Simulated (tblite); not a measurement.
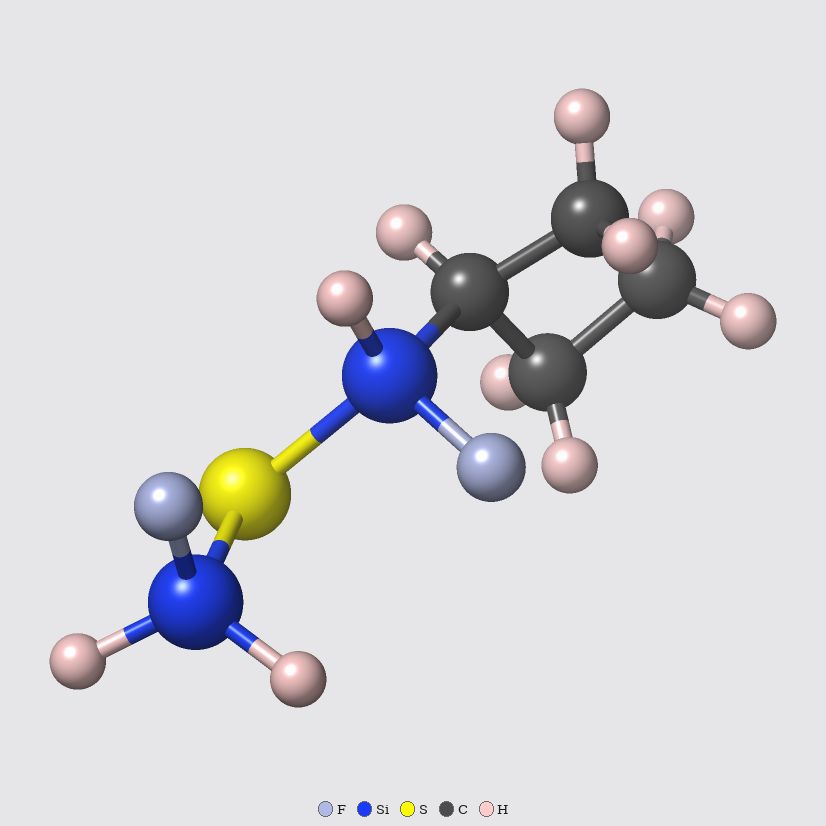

The picture shows a molecular structure as a ball-and-stick model.

Computed geometry: GFN2-xTB optimisation. A GFN2-xTB frequency run at this geometry shows a minimum.

Description:

The molecule is C₄H₁₀F₂SSi₂. As SMILES it reads `F[SiH2]S[Si@@H](F)C1CCC1`. Independent rings (smallest set): 1 of 4 members. Among its groups: Si–H bond. This geometry has C1 symmetry. Coordination, clear cases only: 2 Si tetrahedral; 1 S bent.

The GFN2-xTB harmonic vibrations run behind this (19 atoms in its input) took 3.4 s on one thread of Intel Xeon at 2.5 GHz, with a peak memory of 0.18 GiB. The host was shared with other jobs.
